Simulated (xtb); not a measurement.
## GaSiH$_{4}$OF: energy and gradient calculation

- system: GaSiH$_{4}$OF, SMILES [F][GaH][O][SiH3]
- method: GFN0-xTB (xtb 6.7.1)

A bond length was changed on purpose from its optimised value.

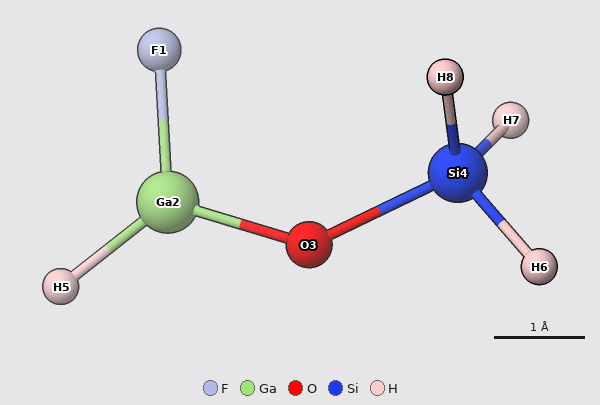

Fig. 1: The structure (ball-and-stick view, seen at a tilt; atoms are numbered from 1 in the order of the input). Sticks mark near contacts. Bond lengths as drawn: F–Ga 1.75 Å, Ga–H 1.54 Å, Ga–O 1.76 Å, H–Si 1.49 Å and O–Si 1.88 Å.

Input file (coord):
```
$coord
      1.981147295083      3.056841766182      3.391032272418  f
      2.863271450058      2.581008728001      0.237646288255  ga
      0.970332791021      0.322030118624     -1.314763723126  o
     -1.800531051543     -1.787302968671     -0.565217083876  si
      5.072739234971      4.024759487215     -0.972912267181  h
     -2.433022385456     -3.245037701207     -2.878430833030  h
     -1.168984580694     -3.579708197879      1.505922748714  h
     -4.038911646163     -0.271742616721      0.205602202359  h
$end
```

Run on 1 thread of Intel Xeon @ 2.50GHz (Skylake/Cascade Lake), 192 GiB of memory available, shared host.

Run as:
```bash
xtb --grad --json --gfn 0 -P 1 -- coord | tee coord.out
```

The program's output:
```
* xtb version 6.7.1
   ID    Z sym.   atoms
    1    9 f      1
    2   31 ga     2
    3    8 o      3
    4   14 si     4
    5    1 h      5-8

           -------------------------------------------------
          |                Calculation Setup                |
           -------------------------------------------------

          program call               : xtb --grad --json --gfn 0 -P 1 -- coord
          coordinate file            : coord
          omp threads                :                     1

           -------------------------------------------------
          |                 G F N 0 - x T B                 |
           -------------------------------------------------

      * Hamiltonian:
        H0-scaling (s, p, d)           2.000000    2.486800    2.270000
        zeta-weighting                 1.000000
      * Dispersion:
        s8                             2.850000
        a1                             0.800000
        a2                             4.600000
        s9                             0.000000
      * Repulsion:
        kExp                           1.500000
        rExp                           1.000000
      * Coulomb:
        alpha                          0.000000
        third order                    atomic
        anisotropic                    false
      * Polar bond correction:
        rad-shift                      0.053700
        strength                      -0.012900
        en-exp                         3.484700
        en-scale                       0.509700

          ...................................................
          :                      SETUP                      :
          :.................................................:
          :  # basis functions                  36          :
          :  # atomic orbitals                  34          :
          :  # shells                           18          :
          :  # electrons                        24          :
          :  electronic temp.          300.0000000     K    :
          :  accuracy                    1.0000000          :
          :  -> integral cutoff          0.2500000E+02      :
          :  -> integral neglect         0.1000000E-07      :
          ...................................................
  Checking positiv definite overlap ...  done.

         #    Occupation            Energy/Eh            Energy/eV
      -------------------------------------------------------------
         1        2.0000           -0.8083781             -21.9971
       ...           ...                  ...                  ...
         6        2.0000           -0.4750280             -12.9262
         7        2.0000           -0.4589510             -12.4887
         8        2.0000           -0.4464133             -12.1475
         9        2.0000           -0.4435844             -12.0705
        10        2.0000           -0.4422540             -12.0343
        11        2.0000           -0.4394496             -11.9580
        12        2.0000           -0.4376761             -11.9098 (HOMO)
        13                         -0.2623366              -7.1385 (LUMO)
        14                         -0.2314286              -6.2975
        15                         -0.2293183              -6.2401
        16                         -0.2276074              -6.1935
        17                         -0.1475964              -4.0163
       ...                                ...                  ...
        34                          1.3543133              36.8527
      -------------------------------------------------------------
                  HL-Gap            0.1753395 Eh            4.7712 eV
             Fermi-level            0.0000000 Eh            0.0000 eV

 EHT (total)                   0 d,  0 h,  0 min,  0.006 sec
 EHT setup                      ...        0 min,  0.000 sec (  1.850%)
 Coordination number            ...        0 min,  0.000 sec (  0.678%)
 EEQ model density              ...        0 min,  0.000 sec (  0.759%)
 D4 Dispersion                  ...        0 min,  0.000 sec (  2.145%)
 Integral evaluation            ...        0 min,  0.002 sec ( 29.047%)
 Cholesky factorization         ...        0 min,  0.000 sec (  1.001%)
 Zeroth order Hamiltonian       ...        0 min,  0.001 sec (  9.279%)
 Gradient calculation           ...        0 min,  0.003 sec ( 52.706%)

         :::::::::::::::::::::::::::::::::::::::::::::::::::::
         ::                     SUMMARY                     ::
         :::::::::::::::::::::::::::::::::::::::::::::::::::::
         :: total energy             -12.480008828492 Eh    ::
         :: gradient norm              0.058508827960 Eh/a0 ::
         :: HOMO-LUMO gap              4.771230505884 eV    ::
         ::.................................................::
         :: H0 energy                -12.386681213480 Eh    ::
         :: repulsion energy           0.039594041652 Eh    ::
         :: electrostat energy        -0.131259651346 Eh    ::
         :: -> Gsolv                   0.000000000000 Eh    ::
         ::    -> Gsasa                0.000000000000 Eh    ::
         ::    -> Gshift               0.000000000000 Eh    ::
         :: dispersion energy         -0.001662005318 Eh    ::
         :: short-range corr.         -0.000000000000 Eh    ::
         :: add. restraining           0.000000000000 Eh    ::
         :: total charge              -0.000000000000 e     ::
         :::::::::::::::::::::::::::::::::::::::::::::::::::::

           -------------------------------------------------
          |                Property Printout                |
           -------------------------------------------------

    * Orbital Energies and Occupations

         #    Occupation            Energy/Eh            Energy/eV
      -------------------------------------------------------------
         1        2.0000           -0.8083781             -21.9971
         2        2.0000           -0.6609721             -17.9860
         3        2.0000           -0.6027453             -16.4015
         4        2.0000           -0.5021774             -13.6649
         5        2.0000           -0.4757112             -12.9448
         6        2.0000           -0.4750280             -12.9262
         7        2.0000           -0.4589510             -12.4887
         8        2.0000           -0.4464133             -12.1475
         9        2.0000           -0.4435844             -12.0705
        10        2.0000           -0.4422540             -12.0343
        11        2.0000           -0.4394496             -11.9580
        12        2.0000           -0.4376761             -11.9098 (HOMO)
        13                         -0.2623366              -7.1385 (LUMO)
        14                         -0.2314286              -6.2975
        15                         -0.2293183              -6.2401
        16                         -0.2276074              -6.1935
        17                         -0.1475964              -4.0163
        18                         -0.1046710              -2.8482
        19                         -0.1025073              -2.7894
        20                         -0.1024866              -2.7888
        21                         -0.0886955              -2.4135
        22                         -0.0645468              -1.7564
        23                         -0.0615230              -1.6741
       ...                                ...                  ...
        34                          1.3543133              36.8527
      -------------------------------------------------------------
                  HL-Gap            0.1753395 Eh            4.7712 eV
             Fermi-level            0.0000000 Eh            0.0000 eV

     #   Z          covCN         q      C6AA      α(0)
     1   9 f        0.693    -0.281    12.170     4.020
     2  31 ga       2.383     0.655   236.323    33.665
     3   8 o        1.488    -0.564    24.309     6.659
     4  14 si       3.490     0.546   138.946    22.039
     5   1 h        0.909    -0.060     4.345     3.261
     6   1 h        0.912    -0.095     5.396     3.633
     7   1 h        0.911    -0.100     5.579     3.695
     8   1 h        0.911    -0.100     5.580     3.695

 Mol. C6AA /au·bohr⁶  :       1934.726093
 Mol. C8AA /au·bohr⁸  :     106964.836734
 Mol. α(0) /au        :         80.666068

Wiberg/Mayer (AO) data.
largest (>0.10) Wiberg bond orders for each atom

 ---------------------------------------------------------------------------
     #   Z sym  total        # sym  WBO       # sym  WBO       # sym  WBO
 ---------------------------------------------------------------------------
     1   9 f    0.757 --     2 ga   0.735
     2  31 ga   2.394 --     5 h    0.860     3 o    0.748     1 f    0.735
     3   8 o    1.770 --     4 si   0.945     2 ga   0.748
     4  14 si   3.636 --     3 o    0.945     6 h    0.887     7 h    0.883
                             8 h    0.883
     5   1 h    0.895 --     2 ga   0.860
     6   1 h    0.912 --     4 si   0.887
     7   1 h    0.913 --     4 si   0.883
     8   1 h    0.913 --     4 si   0.883
 ---------------------------------------------------------------------------

Topologies differ in total number of bonds
Writing topology from bond orders to xtbtopo.mol

 dipole moment from electron density (au)
     X       Y       Z
   0.1732  -0.0198  -0.4359  total (Debye):    1.193

           -------------------------------------------------
          | TOTAL ENERGY              -12.480008828492 Eh   |
          | GRADIENT NORM               0.058508827960 Eh/α |
          | HOMO-LUMO GAP               4.771230505884 eV   |
           -------------------------------------------------

------------------------------------------------------------------------
------------------------------------------------------------------------
 total:
 *  cpu-time:     0 d,  0 h,  0 min,  0.026 sec
 * ratio c/w:     1.000 speedup
 SCF:
 *  cpu-time:     0 d,  0 h,  0 min,  0.006 sec
 * ratio c/w:     1.000 speedup
```

Standard error:
```
normal termination of xtb
```

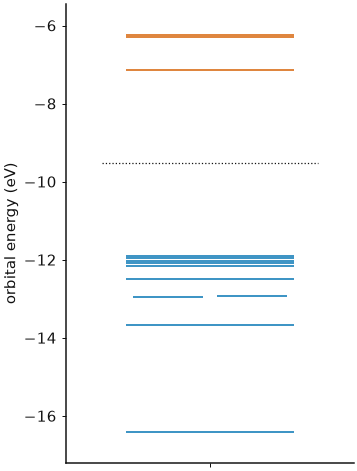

Fig. 2: Orbital energies near the frontier; the dotted line parts filled from empty levels, and levels within 0.02 eV of each other stand side by side. Highest filled −11.91 eV, lowest empty −7.14 eV, 4.77 eV apart.

Key numbers:

```csv
quantity,value
outcome,converged
electrons treated,24
total energy,−12.480009 hartree
dispersion energy,−0.001662 hartree
basis functions,36
largest force,2.410 eV/Å
HOMO,−11.91 eV
LUMO,−7.14 eV
dipole moment,1.19 D
peak memory,0.07 GiB
```
